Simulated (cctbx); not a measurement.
# What bonding does to the structure factors of HgSe

HgSe (space group F4̄3m, No. 216), a = 6.284 Å. Static structure factors of the conventional cell, from a density by PBE in GPAW (a 450 eV cutoff and 5 × 5 × 5 k-points), are set against those of free spherical atoms at the same places. The geometry is the one relaxed with PBE. The right panel gives the relative changes of the structure factors for X-rays and for electrons, without the weakest reflections.

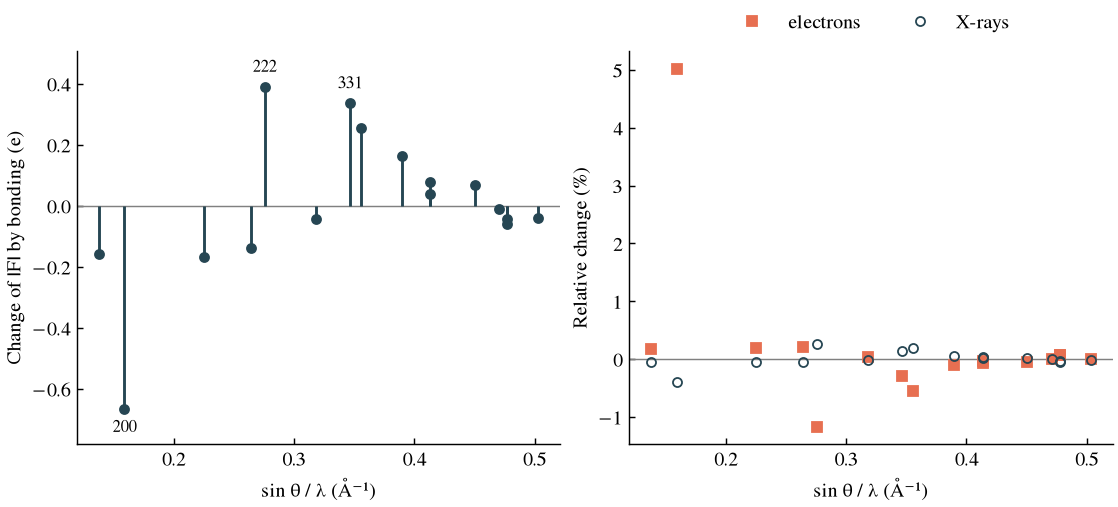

Among the reflections shown the largest change is on 200: |F| goes from 170.66 to 170.00 e, a change of −0.4 %. Electrons feel the nuclei and the electrons together, and at low angles the two nearly cancel, so the same change of density weighs more: for electrons the structure factor of 200 changes by 5.0 %, for X-rays by −0.4 %.

| reflection | d (Å) | free atoms (e) | crystal (e) | change (e) |
| --- | --- | --- | --- | --- |
| 111 | 3.628 | 315.94 | 315.78 | −0.157 |
| 200 | 3.142 | 170.66 | 170.00 | −0.665 |
| 220 | 2.222 | 367.71 | 367.54 | −0.168 |
| 311 | 1.895 | 269.89 | 269.76 | −0.139 |
| 222 | 1.814 | 151.50 | 151.90 | 0.391 |
| 400 | 1.571 | 325.87 | 325.83 | −0.042 |
| 331 | 1.442 | 243.29 | 243.63 | 0.337 |
| 420 | 1.405 | 138.50 | 138.75 | 0.257 |

Values given without a source come from calculations.

Wall times in the study that this comes from, which may hold more runs than are used here (HgSe), on shared hosts:

| program | run | level | atoms | k-mesh | cutoff | hardware | wall time |
| --- | --- | --- | --- | --- | --- | --- | --- |
| GPAW | SCF and density | PBE | 2 | 5×5×5 | 450 eV | 4 MPI ranks of Intel Xeon 6975P-C (Granite Rapids) | 4.6 s |
| cctbx | structure factors | – | – | – | – | 1 thread of Intel Xeon 6975P-C (Granite Rapids) | 0.18 s |

Each time is that of one step. Some steps read the files of earlier runs, which need not all be listed here.
